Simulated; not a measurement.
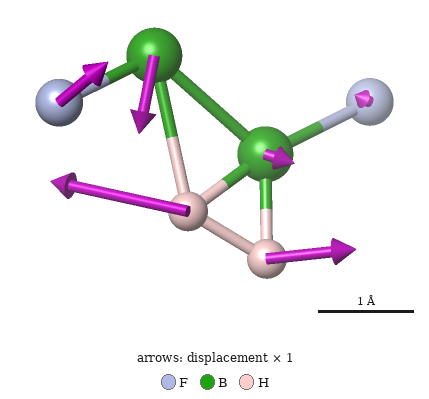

A relaxation of B₂H₂F₂. The starting structure is drawn; purple arrows show the displacements, at their true length. The two geometries are superimposed by the best rigid fit.

Style: ball-and-stick. Shown at a tilt.

The run was meant to prepare an end point of a later path (hydrogen shift) calculation, from a guessed geometry; whether the relaxed structure still is that end point isn't judged here.

Level of theory: RKS B3LYP/def2-SVP. Settings: no spin polarisation; force threshold 0.02 eV/Å; at most 50 steps.

What happened in the run?

The largest move after the best rigid fit is that of an H atom, 1.64 Å. Largest moves by element: H 1.64 Å, B 0.85 Å, F 0.71 Å. Some distances before and after: H–H 1.002 → 3.381 Å, B–H 1.170 → 2.593 Å, B–H 1.679 → 1.216 Å, B–F 1.546 → 1.329 Å. Bonds break: B–H (1.17 → 2.59 Å). Among the angles between lasting bonds that change: F–B–H 120.4° → 115.8°, B–B–F 117.7° → 120.9°. The energy falls by 644.5 kJ/mol in 17 accepted moves (18 points after the start). The largest force component goes from 7.4 to 0.0091 eV/Å. The line search rejected the trial step at point 6 of the run, counted from 0. The run took 27 s on 1 thread of Intel(R) Xeon(R) Platinum 8488C (Sapphire Rapids), with other jobs on the host, peak memory 0.15 GiB.
